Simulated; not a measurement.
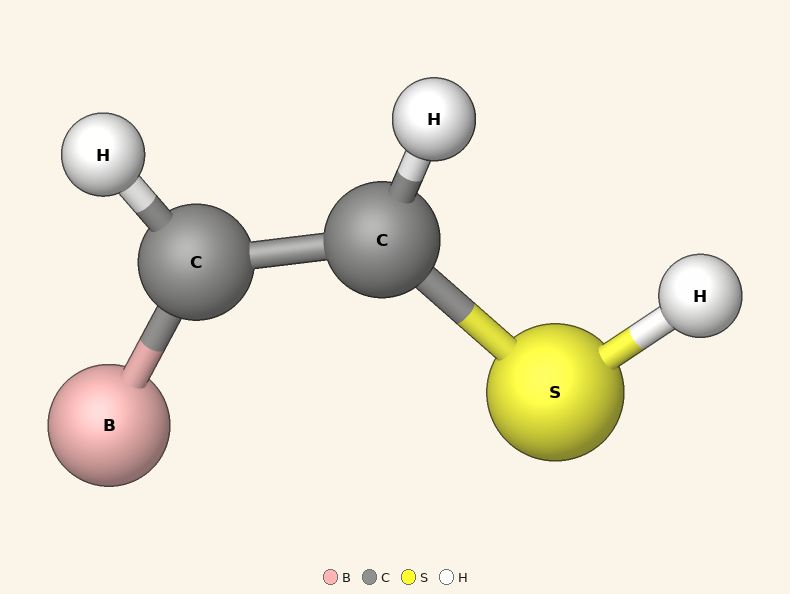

Computed geometry: PBE0-D4/def2-TZVP optimisation. No frequency run is at hand to confirm it as a minimum. Level of theory: RKS B3LYP-D4/def2-TZVPP.

Computed properties:

The species is C2H3BS.
- dispersion correction: −25.7 kJ/mol

The B3LYP-D4/def2-TZVPP run behind this (7 atoms in its input) took 2.4 s of wall time on 2 threads of Arm Neoverse V2. The host was shared, so the time is rough. The program was a development build.
